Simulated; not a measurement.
# Dielectric response of Li2O (111) films, part 2 of 4

Wanted: ε of antifluorite Li2O (111) by finite fields on slabs, and the band edges against the vacuum where run.

Plane-wave DFT, PBE, built-in PAW (the session's first sound run).

So far, gap on the k-mesh (eV): step 2 (relaxation, 6 atoms, units 2) 2.88.

**3. Atoms held, 6 atoms, units 2, field 0.1 V/Å**

A sawtooth potential applies the field, turning back in the middle of the vacuum. With the dipole correction the typed value is the field outside the slab. The induced dipole is small, so the SCF threshold is tight.

input.yaml reads:

```yaml
crystal:
  lattice:
    - [3.2668333279, -2.9e-09, 0.0]
    - [-1.6334166614, 2.8291606533, 0.0]
    - [0.0, 0.0, 22.0010373655]
  atoms:
    - { symbol: Li, position: [0.6666666667, 0.3333333333, 0.4106945973] }
    - { symbol: O, position: [0.3333333333, 0.6666666667, 0.4388256574] }
    - { symbol: Li, position: [0.0, 0.0, 0.469498444] }
    - { symbol: Li, position: [0.3333333333, 0.6666666667, 0.530501556] }
    - { symbol: O, position: [0.0, 0.0, 0.5611743453] }
    - { symbol: Li, position: [0.6666666667, 0.3333333333, 0.5893054] }
kpoints:
  mp_grid: { grid: [12, 12, 1] }
hamiltonian:
  xc: pbe
scf:
  occupations: { method: fixed }
  convergence: { dr2_threshold: 1.0e-10 }
efield:
  axis: 3
  dipole_correction: true
  ramp_position: 0.97
  ramp_width: 0.06
  amplitude: 0.1
output:
  write_potential: true
  write_density: true
  volumetric_format: npy
```

On the command line:

```sh
dft run input.yaml --threads 4 --pin off --max-ram 8192MiB --backend cpu --events-out ev --progress --plain --runs-dir out
```

Numbers of over 12 decimals in the logs are rounded to 6 here.

Output:

```text
[...]
Crystal: 6 atoms, lattice volume = 203.342 Å³
Basis set: ecut = 420 eV, 4069 PW (Γ)
Bands: 18, of which v1, the nominal top of the filled ones, is band 12 counted from 1 (11 counted from 0)
Symmetry: 6 space group operations
k-points: 19 of 144 (time reversal used)
[...]
SCF iter   1: F=—  HF=-1965.707511 eV  |F-HF|=—  |Δ(HF+E_count)|=         —  Δρ=7.79e-2  dr2=1.86e1  ethr=3.10e-3  p=0.036 e·Å  D=3.24e-2 V/Å  ΔV_dip=-0.71 eV  dr2_dipole=5.43e-4  V_vac-E_F(+/−)=16.54/15.26 eV  ⟨swp⟩=5.5  Hψ=1721  notcnv=0  defer=71
[...]
SCF iter  12: F=-1959.110178 eV  HF=-1959.110178 eV  |F-HF|=2.96e-12  |Δ(HF+E_count)|=  8.20e-10  Δρ=2.60e-7  dr2=7.43e-11  ethr=1.00e-12  p=0.024 e·Å  D=2.17e-2 V/Å  ΔV_dip=-0.48 eV  dr2_dipole=3.15e-13  V_vac-E_F(+/−)=4.67/3.15 eV  ⟨swp⟩=11.6  Hψ=2136  notcnv=0
SCF 1 converged in 12 iterations: F = -1959.110178 eV  dr2 = 7.43e-11
[...]
SCF converged after 12 iterations
[...]
Free energy (F): -1959.110178 eV
[...]
Internal energy: -1959.110178 eV  (E = F + TS)
E sigma→0 (E₀):  -1959.110178 eV
Fermi energy:    -2.267226 eV
Dipole field:    D = 0.021651 V/Å  (p = 0.024330 e·Å, saw-weighted, corrected)
Work function:   not extracted (applied field tilts the vacuum); planar V_es + V_field profile in the machine report
[...]
--- Band table (eV; the first three rows and the last of 19) ---
  k-point 0: bands = [... 8 lower, -2.4985, -2.4985, -2.2672, -2.2672, 0.4804, 0.9585, 1.5448, 2.5940, ... 2 higher]
  k-point 1: bands = [... 8 lower, -2.6062, -2.5659, -2.4165, -2.3062, 0.6068, 1.0722, 1.6730, 2.7152, ... 2 higher]
  k-point 2: bands = [... 8 lower, -2.7928, -2.7372, -2.7228, -2.4161, 0.9733, 1.4097, 2.0559, 3.0775, ... 2 higher]
  k-point 18: bands = [... 8 lower, -3.8749, -3.3970, -2.9830, -2.9044, 4.8261, 5.5506, 5.7572, 6.0428, ... 2 higher]
```

Elapsed: 2.8 s, on 4 threads of Arm Neoverse V1, shared host; peak memory 0.42 GiB; 10 s of CPU time.

Numbers from this step:

```yaml
gap_on_the_k_mesh: 2.748 eV
dipole_along_the_normal: 0.02433 e·Å
```

The dipole is 0.0243 e·Å, and the gap on the mesh 2.748 eV.

**4. Single point, 6 atoms, units 2, field -0.1 V/Å**

Edit input.yaml of step 3 so:

```diff
@@ -24,3 +24,3 @@
   ramp_width: 0.06
-  amplitude: 0.1
+  amplitude: -0.1
 output:
```

Output:

```text
[...]
Crystal: 6 atoms, lattice volume = 203.342 Å³
Basis set: ecut = 420 eV, 4069 PW (Γ)
Bands: 18, of which v1, the nominal top of the filled ones, is band 12 counted from 1 (11 counted from 0)
Symmetry: 6 space group operations
k-points: 19 of 144 (time reversal used)
[...]
k-point 0: bands = [... 8 lower, -2.4985, -2.4985, -2.2672, -2.2672, 0.4804, 0.9585, 1.5448, 2.5940, ... 2 higher]
  k-point 1: bands = [... 8 lower, -2.6062, -2.5659, -2.4165, -2.3062, 0.6068, 1.0722, 1.6730, 2.7152, ... 2 higher]
  k-point 2: bands = [... 8 lower, -2.7928, -2.7372, -2.7228, -2.4161, 0.9733, 1.4097, 2.0559, 3.0775, ... 2 higher]
  k-point 18: bands = [... 8 lower, -3.8749, -3.3970, -2.9830, -2.9044, 4.8261, 5.5506, 5.7572, 6.0428, ... 2 higher]
[key lines of the parts left out:]
SCF converged after 12 iterations
Free energy (F): -1959.110178 eV
Fermi energy:    -2.267227 eV
Dipole field:    D = -0.021651 V/Å  (p = -0.024330 e·Å, saw-weighted, corrected)
```

The job ended after 2.8 s (4 threads; peak memory 0.41 GiB; 10 s of CPU time).

The dipole is -0.0243 e·Å, and the gap on the mesh 2.748 eV.

**5. Response with the atoms held, 6 atoms, units 2**

This step: plane-wave DFT, PBE, built-in PAW; response to a field along the normal, atoms held.

The two fields give this film's response with the atoms held: the electronic part.

Numbers from this step:

| Property | Result |
| --- | --- |
| equivalent conductor thickness p/(ε₀AE) | 4.763 Å |
| distance between the outer atoms | 3.930 Å |
| thickness | 5.335 Å |

Local field over the applied field, running mean. From the potentials at -0.1 and 0.1 V/Å; running mean over 2.667 Å, taken twice. The local field over applied field by z:

```csv
z (Å),local field over applied field
5,0.988
6,0.943
7,0.809
8,0.583
9,0.375
10,0.284
11,0.276
12,0.284
13,0.375
14,0.583
15,0.809
16,0.943
17,0.988
```

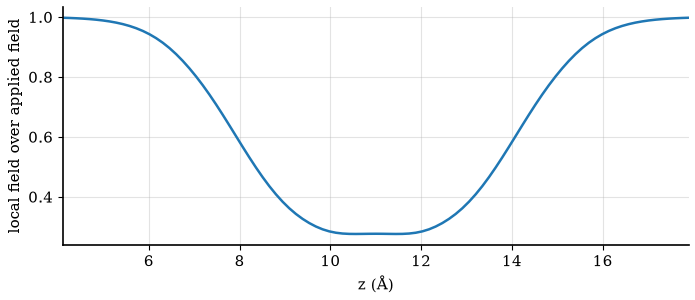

Local field over applied field against z.

The induced electron density oscillates, so the rows of the table below give means over windows of 1 Å about each position, cut where the curve ends. Its maxima inside the range that stand out by 2 % of the span (Å: e/Å³ per V/Å): 8.5: 0.00317, 9.7: 9.9e-4, 11.6: 0.00346, 12.6: 0.00119. Its minima: 9.4: -0.00119, 10.4: -0.00346, 12.3: -9.9e-4, 13.5: -0.00317.

Electrons, planar mean, per unit field. Induced electron density against z; means over each step:

```csv
z (Å),induced electron density (e/Å³ per V/Å)
5,2.8e-5
6,1.6e-4
7,7.8e-4
8,0.00242
9,0.00132
10,-0.00113
11,-3.5e-6
12,0.00113
13,-0.00132
14,-0.00242
15,-7.8e-4
16,-1.7e-4
17,-2.8e-5
```

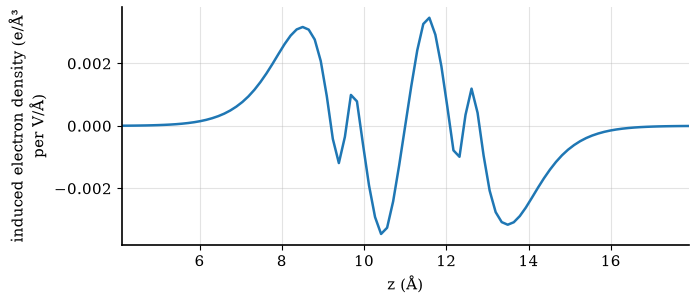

Induced electron density, plotted against z.

By hand: between -0.1 and 0.1 V/Å the dipole changes by 0.04866 e·Å, a slope of 0.2433 e·Å²/V. A perfect conductor of thickness t has p = ε₀AEt, so t = 180.95 × 0.2433 / 9.242 = 4.76 Å (e/ε₀ = 180.95 V·Å, A in Å²).

The induced dipole is that of a conductor 4.76 Å thick.

**6. Relaxing in the field, 6 atoms, field 0.05 V/Å**

This step: plane-wave DFT, PBE, built-in PAW.

Now the atoms may follow the field. A weak field makes forces of meV/Å to tens of meV/Å, so the force tolerance is set well below the usual one.

Edit input.yaml of step 4 so:

```diff
@@ -24,3 +24,6 @@
   ramp_width: 0.06
-  amplitude: -0.1
+  amplitude: 0.05
+relax:
+  f_tol: 0.0006
+  max_steps: 70
 output:
```

Output:

```text
[...]
Crystal: 6 atoms, lattice volume = 203.342 Å³
Basis set: ecut = 420 eV, 4069 PW (Γ), exchange–correlation on 48×48×300 points (8 copies of the dense FFT grid, shifted against one another)
Bands: 18, of which v1, the nominal top of the filled ones, is band 12 counted from 1 (11 counted from 0)
Symmetry: 6 space group operations
k-points: 19 of 144 (time reversal used)
[...]
SCF iter   1: F=—  HF=-1965.706387 eV  |F-HF|=—  |Δ(HF+E_count)|=         —  Δρ=7.79e-2  dr2=1.86e1  ethr=3.10e-3  p=0.018 e·Å  D=1.62e-2 V/Å  ΔV_dip=-0.36 eV  dr2_dipole=1.35e-4  V_vac-E_F(+/−)=16.23/15.59 eV  ⟨swp⟩=5.5  Hψ=1720  notcnv=0  defer=71
[...]
SCF iter  12: F=-1959.109198 eV  HF=-1959.109198 eV  |F-HF|=1.82e-11  |Δ(HF+E_count)|=  4.20e-10  Δρ=2.12e-7  dr2=9.40e-11  ethr=1.00e-12  p=0.012 e·Å  D=1.08e-2 V/Å  ΔV_dip=-0.24 eV  dr2_dipole=2.40e-13  V_vac-E_F(+/−)=4.30/3.54 eV  ⟨swp⟩=5.4  Hψ=1725  notcnv=0
SCF 1 converged in 12 iterations: F = -1959.109198 eV  dr2 = 9.40e-11
[...]
relax step   1: F+E_penalty+E_count = -1959.10919846 eV  Δ(F+E_penalty+E_count) = +0.000e0 eV  max|allowed force component| = 2.674e-2 eV/Å  Δτ_max = 0.0000 Å  (12 SCF iters, accepted)
[...]
SCF iter   6: F=-1959.109263 eV  HF=-1959.109263 eV  |F-HF|=1.66e-11  |Δ(HF+E_count)|=   2.64e-9  Δρ=1.74e-7  dr2=4.64e-11  ethr=1.00e-12  p=0.014 e·Å  D=1.25e-2 V/Å  ΔV_dip=-0.27 eV  dr2_dipole=6.74e-13  V_vac-E_F(+/−)=4.29/3.56 eV  ⟨swp⟩=4.9  Hψ=1701  notcnv=0
SCF 2 converged in 6 iterations: F = -1959.109263 eV  dr2 = 4.64e-11
relax step   2: F+E_penalty+E_count = -1959.10926282 eV  Δ(F+E_penalty+E_count) = -6.436e-5 eV  max|allowed force component| = 1.041e-2 eV/Å  Δτ_max = 0.0012 Å  (6 SCF iters, accepted)
SCF iter   1: F=—  HF=-1959.109329 eV  |F-HF|=—  |Δ(HF+E_count)|=         —  Δρ=1.46e-4  dr2=2.30e-4  ethr=7.01e-6  p=0.014 e·Å  D=1.25e-2 V/Å  ΔV_dip=-0.27 eV  dr2_dipole=7.06e-5  V_vac-E_F(+/−)=4.29/3.56 eV  ⟨swp⟩=2.6  Hψ=813  notcnv=0  defer=76
[...]
SCF iter   7: F=-1959.109206 eV  HF=-1959.109206 eV  |F-HF|=1.73e-11  |Δ(HF+E_count)|=   1.85e-9  Δρ=2.09e-7  dr2=5.70e-11  ethr=1.00e-12  p=0.018 e·Å  D=1.60e-2 V/Å  ΔV_dip=-0.35 eV  dr2_dipole=6.28e-13  V_vac-E_F(+/−)=4.25/3.60 eV  ⟨swp⟩=5.0  Hψ=1611  notcnv=0
SCF 3 converged in 7 iterations: F = -1959.109206 eV  dr2 = 5.70e-11
relax step   3: F+E_penalty+E_count = -1959.10920577 eV  Δ(F+E_penalty+E_count) = +5.705e-5 eV  max|allowed force component| = 2.850e-2 eV/Å  Δτ_max = 0.0028 Å  (7 SCF iters, rejected (line search))
SCF iter   1: F=—  HF=-1959.109352 eV  |F-HF|=—  |Δ(HF+E_count)|=         —  Δρ=1.05e-4  dr2=1.19e-4  ethr=4.95e-6  p=0.018 e·Å  D=1.60e-2 V/Å  ΔV_dip=-0.35 eV  dr2_dipole=3.60e-5  V_vac-E_F(+/−)=4.25/3.60 eV  ⟨swp⟩=2.3  Hψ=792  notcnv=0  defer=74
[...]
SCF iter   7: F=-1959.109274 eV  HF=-1959.109274 eV  |F-HF|=6.82e-13  |Δ(HF+E_count)|=   1.27e-9  Δρ=1.40e-7  dr2=2.28e-11  ethr=1.00e-12  p=0.015 e·Å  D=1.35e-2 V/Å  ΔV_dip=-0.30 eV  dr2_dipole=2.34e-13  V_vac-E_F(+/−)=4.28/3.57 eV  ⟨swp⟩=5.0  Hψ=1570  notcnv=0
SCF 4 converged in 7 iterations: F = -1959.109274 eV  dr2 = 2.28e-11
relax step   4: F+E_penalty+E_count = -1959.10927361 eV  Δ(F+E_penalty+E_count) = -1.079e-5 eV  max|allowed force component| = 4.611e-4 eV/Å  Δτ_max = 0.0007 Å  (7 SCF iters, accepted)
NSCF: frozen V_eff on 19 k-points
the band table was solved once a step of the walk had ended and its energy, with any forces and stress, was formed, with the checks that follow a solve (2799 applications of the Hamiltonian). They found nothing against the state; the energy, forces and stress were not computed again (output.eigenvalues in the input reference)
[...]
SCF converged after 7 iterations
[...]
Free energy (F): -1959.109274 eV
[...]
Internal energy: -1959.109274 eV  (E = F + TS)
E sigma→0 (E₀):  -1959.109274 eV
Fermi energy:    -2.273089 eV
Dipole field:    D = 0.013492 V/Å  (p = 0.015162 e·Å, saw-weighted, corrected)
Work function:   not extracted (applied field tilts the vacuum); planar V_es + V_field profile in the machine report
[...]
--- Forces (eV/Å), atoms counted from 1 ---
  atom   1  Li     0.00000000     0.00000000     0.00000851
  atom   2  O     -0.00000000     0.00000000    -0.00009166
  atom   3  Li     0.00000000    -0.00000000    -0.00035282
  atom   4  Li    -0.00000000     0.00000000     0.00046113
  atom   5  O      0.00000000    -0.00000000     0.00003610
  atom   6  Li     0.00000000    -0.00000000    -0.00006129
  max |Σ_I F_I| component: 2.83e-8 eV/Å
--- Band table (eV; the first three rows and the last of 19) ---
  k-point 0: bands = [... 8 lower, -2.4904, -2.4904, -2.2731, -2.2731, 0.5888, 0.8717, 1.7369, 2.4736, ... 2 higher]
  k-point 1: bands = [... 8 lower, -2.5978, -2.5586, -2.4231, -2.3112, 0.7202, 0.9794, 1.8674, 2.5941, ... 2 higher]
  k-point 2: bands = [... 8 lower, -2.7887, -2.7312, -2.7287, -2.4199, 1.0984, 1.3031, 2.2562, 2.9546, ... 2 higher]
  k-point 18: bands = [... 8 lower, -3.9041, -3.3973, -2.9480, -2.9371, 4.8303, 5.6382, 5.6797, 6.0830, ... 2 higher]
--- Relaxed structure (4 steps of the walk, 3 accepted, 0 SCFs on fresh bases) ---
  F+E_penalty+E_count = -1959.10927361 eV   max|allowed force component| = 4.611e-4 eV/Å
  atoms:
    - { symbol: Li, position: [0.666667, 0.333333, 0.410766] }
    - { symbol: O, position: [0.333333, 0.666667, 0.438743] }
    - { symbol: Li, position: [0, 0, 0.469516] }
    - { symbol: Li, position: [0.333333, 0.666667, 0.530518] }
    - { symbol: O, position: [0, 0, 0.561088] }
    - { symbol: Li, position: [0.666667, 0.333333, 0.589370] }
```

Run time: 6 s. Hardware: 4 threads; peak memory 0.43 GiB; 22 s of CPU time.

No atom moved by 0.005 Å in the relaxation.

This step gave:

- gap on the k-mesh: 2.862 eV
- dipole along the normal: 0.01516 e·Å

The relaxation took 4 steps and lowered the energy by 7.5e-5 eV; the largest force on the free atoms ends at 4.6e-4 eV/Å.

The dipole is 0.0152 e·Å, and the gap on the mesh 2.862 eV.

**7. Relaxing in the field, 6 atoms, field -0.05 V/Å**

The opposite sign, again from the field-free geometry; the difference of the two cancels what relaxes without a field.

Edit input.yaml of step 6 so:

```diff
@@ -24,3 +24,3 @@
   ramp_width: 0.06
-  amplitude: 0.05
+  amplitude: -0.05
 relax:
```

Output:

```text
[...]
Crystal: 6 atoms, lattice volume = 203.342 Å³
Basis set: ecut = 420 eV, 4069 PW (Γ), exchange–correlation on 48×48×300 points (8 copies of the dense FFT grid, shifted against one another)
Bands: 18, of which v1, the nominal top of the filled ones, is band 12 counted from 1 (11 counted from 0)
Symmetry: 6 space group operations
k-points: 19 of 144 (time reversal used)
[...]
F+E_penalty+E_count = -1959.10927363 eV   max|allowed force component| = 2.990e-4 eV/Å
  atoms:
    - { symbol: Li, position: [0.666667, 0.333333, 0.410628] }
    - { symbol: O, position: [0.333333, 0.666667, 0.438911] }
    - { symbol: Li, position: [0, 0, 0.469480] }
    - { symbol: Li, position: [0.333333, 0.666667, 0.530488] }
    - { symbol: O, position: [0, 0, 0.561259] }
    - { symbol: Li, position: [0.666667, 0.333333, 0.589234] }
[key lines of the parts left out:]
SCF converged after 4 iterations
Free energy (F): -1959.109274 eV
Fermi energy:    -2.273105 eV
Dipole field:    D = -0.013499 V/Å  (p = -0.015169 e·Å, saw-weighted, corrected)
```

Elapsed: 5.6 s, on 4 threads; peak memory 0.42 GiB.

Hardly anything moved in the relaxation; the energy changed by under 0.2 meV an atom.

The relaxation took 4 steps and lowered the energy by 7.5e-5 eV; the largest force on the free atoms ends at 3.0e-4 eV/Å.

The dipole is -0.0152 e·Å, and the gap on the mesh 2.862 eV.

**8. Response with the atoms relaxed, 6 atoms, units 2**

This step: plane-wave DFT, PBE, built-in PAW; response to a field along the normal, atoms relaxed.

The two relaxed runs give the static response.

This step gave:

```
equivalent conductor thickness p/(ε₀AE) : 5.938 Å
```

Local field over the applied field, running mean. From the potentials at -0.05 and 0.05 V/Å; running mean over 2.667 Å, taken twice. Table of local field over applied field by z:

```csv
z (Å),local field over applied field
5,0.991
6,0.956
7,0.750
8,0.483
9,0.181
10,0.118
11,0.0889
12,0.121
13,0.183
14,0.482
15,0.748
16,0.955
17,0.990
```

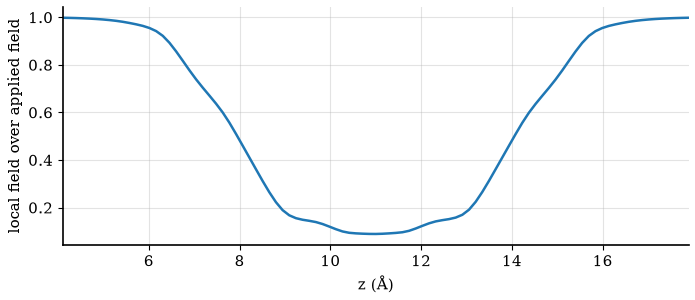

Local field over applied field, plotted against z.

The induced dipole is that of a conductor 5.94 Å thick.

**9. Relaxing the slab, 9 atoms, units 3**

This step: plane-wave DFT, PBE, built-in PAW.

System of this step: Li2O (111), 3 units. The cell holds 9 atoms: 6 Li and 3 O. Cell: a = 3.267 Å, b = 3.267 Å, c = 24.668 Å, α = 90.0°, β = 90.0°, γ = 120.0°. It derives from Li2O (antifluorite Li2O). Vacuum lies along c.

The next thickness, treated alike, so that differences show the interior and the faces cancel.

input.yaml reads:

```yaml
crystal:
  lattice:
    - [3.26683333, 0.0, 0.0]
    - [-1.63341666, 2.82916065, 0.0]
    - [0.0, 0.0, 24.6683956091]
  atoms:
    - { symbol: Li, position: [0.66666667, 0.33333333, 0.3648392925] }
    - { symbol: O, position: [0.33333333, 0.66666667, 0.391871434] }
    - { symbol: Li, position: [0.0, 0.0, 0.4189035755] }
    - { symbol: Li, position: [0.33333333, 0.66666667, 0.4729678585] }
    - { symbol: O, position: [0.0, 0.0, 0.5] }
    - { symbol: Li, position: [0.66666667, 0.33333333, 0.5270321415] }
    - { symbol: Li, position: [0.0, 0.0, 0.5810964245] }
    - { symbol: O, position: [0.66666667, 0.33333333, 0.608128566] }
    - { symbol: Li, position: [0.33333333, 0.66666667, 0.6351607075] }
kpoints:
  mp_grid: { grid: [12, 12, 1] }
hamiltonian:
  xc: pbe
scf:
  occupations: { method: fixed }
  convergence: { dr2_threshold: 1.0e-09 }
efield:
  axis: 3
  dipole_correction: true
  ramp_position: 0.97
  ramp_width: 0.06
relax:
  f_tol: 0.003
  max_steps: 100
output:
  eigenvalues: true
  write_potential: true
  write_density: true
  volumetric_format: npy
  elf: true
```

Output:

```text
[...]
Crystal: 9 atoms, lattice volume = 227.995 Å³
Basis set: ecut = 420 eV, 4547 PW (Γ), exchange–correlation on 48×48×360 points (8 copies of the dense FFT grid, shifted against one another)
Bands: 27, of which v1, the nominal top of the filled ones, is band 18 counted from 1 (17 counted from 0)
Symmetry: 6 space group operations
[...]
- { symbol: Li, position: [-1.6741130919812974e-19, 0, 0.418644] }
    - { symbol: Li, position: [0.333333, 0.666667, 0.472951] }
    - { symbol: O, position: [0, 0, 0.500000] }
    - { symbol: Li, position: [0.666667, 0.333333, 0.527049] }
    - { symbol: Li, position: [1.6741215018901922e-19, 0, 0.581356] }
    - { symbol: O, position: [0.666667, 0.333333, 0.608718] }
    - { symbol: Li, position: [0.333333, 0.666667, 0.633833] }
[key lines of the parts left out:]
SCF converged after 7 iterations
Free energy (F): -2938.971489 eV
Fermi energy:    -1.711461 eV
Dipole field:    D = 0.000000 V/Å  (p = 0.000000 e·Å, saw-weighted, corrected)
Work function:   Φ+ = 3.9429 eV   Φ− = 3.9429 eV
```

The job ended after 16 s (4 threads; peak memory 0.56 GiB).

The steps of the relaxation:

```csv
step,energy less that of the first step (eV),largest force component (eV/Å)
1,0.0000,0.2444
2,-0.0091,0.0782
3,-0.0104,0.0164
4,-0.0105,0.0053
5,-0.0105,0.0003
```

Forces are held to the 6 operations that the run works with; a distortion that breaks them can't arise in this run.

The atoms that moved most (Å):

```csv
atom,dx,dy,dz,length
Li1,0.000,0.000,0.033,0.033
Li9,0.000,0.000,-0.033,0.033
O2,0.000,0.000,-0.015,0.015
O8,0.000,0.000,0.015,0.015
Li7,0.000,0.000,0.006,0.006
Li3,0.000,0.000,-0.006,0.006
```

The relaxation took 5 steps and lowered the energy by 0.011 eV; the largest force on the free atoms ends at 2.5e-4 eV/Å.

The gap is 2.97 eV, with the valence edge 3.94 eV and the conduction edge 0.98 eV under the upper vacuum level.

**10. Atoms held, 9 atoms, units 3, field 0.1 V/Å**

input.yaml reads:

```yaml
crystal:
  lattice:
    - [3.2668333279, -2.9e-09, 0.0]
    - [-1.6334166614, 2.8291606533, 0.0]
    - [0.0, 0.0, 24.6683956091]
  atoms:
    - { symbol: Li, position: [0.6666666667, 0.3333333333, 0.3661666908] }
    - { symbol: O, position: [0.3333333333, 0.6666666667, 0.3912824692] }
    - { symbol: Li, position: [0.0, 0.0, 0.418644168] }
    - { symbol: Li, position: [0.3333333333, 0.6666666667, 0.472951338] }
    - { symbol: O, position: [0.0, 0.0, 0.4999999989] }
    - { symbol: Li, position: [0.6666666667, 0.3333333333, 0.5270486641] }
    - { symbol: Li, position: [0.0, 0.0, 0.5813558333] }
    - { symbol: O, position: [0.6666666667, 0.3333333333, 0.6087175282] }
    - { symbol: Li, position: [0.3333333333, 0.6666666667, 0.6338333095] }
kpoints:
  mp_grid: { grid: [12, 12, 1] }
hamiltonian:
  xc: pbe
scf:
  occupations: { method: fixed }
  convergence: { dr2_threshold: 1.0e-10 }
efield:
  axis: 3
  dipole_correction: true
  ramp_position: 0.97
  ramp_width: 0.06
  amplitude: 0.1
output:
  write_potential: true
  write_density: true
  volumetric_format: npy
```

Output:

```text
[...]
Crystal: 9 atoms, lattice volume = 227.995 Å³
Basis set: ecut = 420 eV, 4547 PW (Γ)
Bands: 27, of which v1, the nominal top of the filled ones, is band 18 counted from 1 (17 counted from 0)
Symmetry: 6 space group operations
k-points: 19 of 144 (time reversal used)
[...]
k-point 0: bands = [... 14 lower, -1.8481, -1.8481, -1.6764, -1.6764, 1.0262, 1.5406, 2.0661, 3.1185, ... 5 higher]
  k-point 1: bands = [... 14 lower, -1.9553, -1.8969, -1.8187, -1.7146, 1.1468, 1.6588, 2.1948, 3.2437, ... 5 higher]
  k-point 2: bands = [... 14 lower, -2.2189, -2.0311, -2.0155, -1.8189, 1.5018, 2.0063, 2.5782, 3.6163, ... 5 higher]
  k-point 18: bands = [... 14 lower, -2.8836, -2.7099, -2.4503, -2.2898, 5.4666, 5.5899, 6.0674, 6.3941, ... 5 higher]
[key lines of the parts left out:]
SCF converged after 14 iterations
Free energy (F): -2938.973239 eV
Fermi energy:    -1.676420 eV
Dipole field:    D = 0.026451 V/Å  (p = 0.033328 e·Å, saw-weighted, corrected)
```

Elapsed: 4.7 s, on 4 threads; peak memory 0.51 GiB; 18 s of CPU time.

The dipole is 0.0333 e·Å, and the gap on the mesh 2.703 eV.

(Part 2 of 4 ends here.)

[Logs are printed without paths, hosts, clocks, repeated set-up lines and the standing remarks that a program may print on its own settings, such as how far it seeks lower states.]

[Hosts, paths, dates, database ids (printed as entryN), source tags and the programs' standing remarks are cut or masked in the printed files.]

[Maps of the electrostatic potential energy from the program leave out the sawtooth potential of an applied field or a dipole correction, so their vacuum need not be flat; planar profiles and work functions include it.]
